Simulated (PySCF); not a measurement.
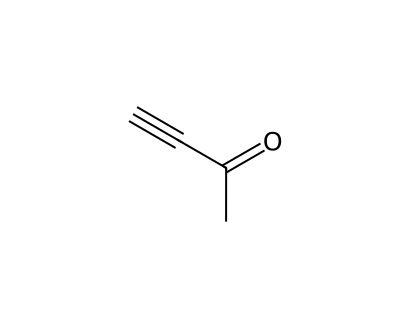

Figure made from data computed with PySCF.

A structural formula.

> Give its SMILES.

C#CC(C)=O

> What is the molecular formula?

C4H4O.

The PBE0-D3(BJ)/def2-SVP geometry optimisation behind this (9 atoms in its input) took 10 s of wall time on one thread of Arm Neoverse V2, with a peak memory of 0.38 GiB. The host was shared with other jobs, which can slow a run.
